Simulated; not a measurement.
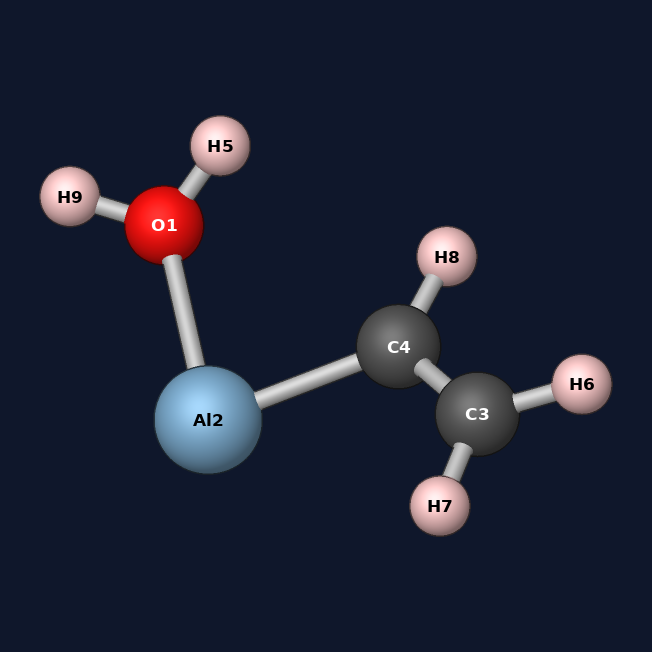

The questions are on Mulliken charges. The computed structure is the end point of a PBE0-D4/def2-TZVP optimisation. No frequency run is at hand to confirm it as a minimum. Properties computed with RKS PBE0-D4/def2-TZVP.

Question: Which atom carries the highest charge (most positive or least negative)?

Answer: H5, H9 (0.35 e).

Question: And the lowest?

Answer: O1 (−0.54 e).

List the Mulliken charges.

| atom | value (e) |
| --- | --- |
| O1 | −0.54 |
| Al2 | 0.08 |
| C3 | −0.28 |
| C4 | −0.28 |
| H5 | 0.35 |
| H6 | 0.11 |
| H7 | 0.12 |
| H8 | 0.08 |
| H9 | 0.35 |

Mulliken values depend strongly on the basis set and can even reverse the polarity of a bond.

Run time: the PBE0-D4/def2-TZVP run behind this (9 atoms in its input) took 53 s (wall time) on 2 threads of Arm Neoverse V1. The host was shared with other jobs. The program was a development build.
